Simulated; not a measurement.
# Li2TeH2O (built on the sites of a database entry of LiHO), mode at Γ of 311.7i cm⁻¹, pattern of space group no. 6: energy from the parent against largest atomic shift, fitted and tested on a withheld row

System: Li2TeH2O (built on the sites of a database entry of LiHO), mode at Γ of 311.7i cm⁻¹, pattern of space group no. 6, 2 Li, 2 H, 1 O and 1 Te in the cell. Cell as run: a = 4.245, b = 4.245, c = 4.281 Å, angles 90.0, 90.0, 90.0°, 6 atoms. From the study “Li2TeH2O (built on the sites of a database entry of LiHO): a soft mode frozen in”.

Method: DFT PBEsol, scalar-relativistic, plane waves, PAW. Settings shared by all rows: cutoff 420 eV. Of the 6 patterns followed to their end from this parent, this one ends 16.6 meV/atom above the lowest, P2. Another end point lies within 1 meV/atom; how such a difference moves with mesh and cutoff was not tested. Each path keeps the symmetry of its pattern, so a lower phase may lie along a pattern not tried. Spin-orbit coupling is left out, which can matter for the heavy elements here.

The table, with one value held back:

| largest atomic shift (Å) | energy from the parent (meV/atom) |
| --- | --- |
| 0 | 0.00 |
| 0.04 | -0.06 |
| 0.08 | -0.21 |
| 0.14 | -0.57 |
| 0.22 | -1.02 |
| 0.32 | -0.67 |
| 0.45 | ? |
| 0.6 | 18.36 |

What energy from the parent should the row at largest atomic shift = 0.45 Å hold? Fit a suitable law to the other rows.

**Law.** Measured from the parent, where it is zero, the energy is expanded in even powers of the amplitude, as for a mode whose two signs are alike. In symbols, E = c2 u² + c4 u⁴ + c6 u⁶, with energy from the parent in meV/atom.

**Fit.** Least squares on 6 rows gives c2 = -34.7912, c4 = 290.771 and c6 = -145.73.

```csv
largest atomic shift (Å),computed,fit,computed − fit
0.04,-0.06,-0.055,-0.005
0.08,-0.21,-0.211,0.001
0.14,-0.57,-0.571,0.001
0.22,-1.02,-1.019,-0.001
0.32,-0.67,-0.670,0.000
0.6,18.36,18.360,0.000
```

The quadratic term is negative, so the parent is unstable along this mode; the fit's minimum lies at u = 0.251 Å, 1.07 meV/atom down.

**Prediction.** At largest atomic shift = 0.45 Å the law predicts 3.668 meV/atom. The computed value is 3.58 meV/atom, 0.088 below the prediction. The row lies between fitted rows, so this is an interpolation. The miss is 40 times the rms residual of the fit, 0.002.

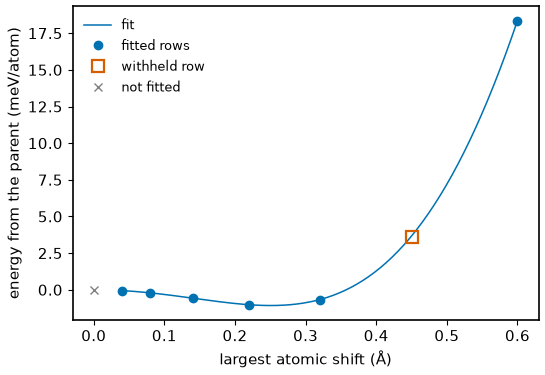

The rows, the fitted law and the withheld row.

Measured cost of this study's runs, whether or not they are used above (PBEsol, Li2TeH2O, cutoff 420 eV), all on 8 threads of AMD EPYC 9R45 (Zen 5), shared host:

| run | atoms | k-mesh | q-mesh | runs | wall time |
| --- | --- | --- | --- | --- | --- |
| SCF | 6 | 4×4×4 | – | 1 | 1 s |
| cell relaxation | 6 | 6×6×4 | – | 1 | 4 s |
| cell relaxation | 6 | 8×8×8 | – | 3 | 4.4 to 30 s each |
| SCF | 6 | 8×8×8 | – | 18 | 0.65 to 2.6 s each |
| DFPT phonons | 6 | 8×8×8 | – | 1 | 11 s |
| DFPT phonons | 6 | 8×8×8 | 4×4×4 | 1 | 5.8 min |
| SCF | 12 | 8×6×6 | – | 24 | 1.4 to 2.5 s each |
| cell relaxation | 12 | 8×6×6 | – | 3 | 54 s to 1.8 min each |
| cell relaxation | 6 | 6×6×6 | – | 1 | 5 s |
| DFPT phonons and Raman tensors | 6 | 6×6×6 | – | 1 | 1.9 min |

[Logs are printed without paths, hosts, clocks, repeated set-up lines and the standing remarks that a program may print on its own settings, such as how far it seeks lower states.]

[Hosts, paths, dates, database ids (printed as entryN), source tags and the programs' standing remarks are cut or masked in the printed files.]
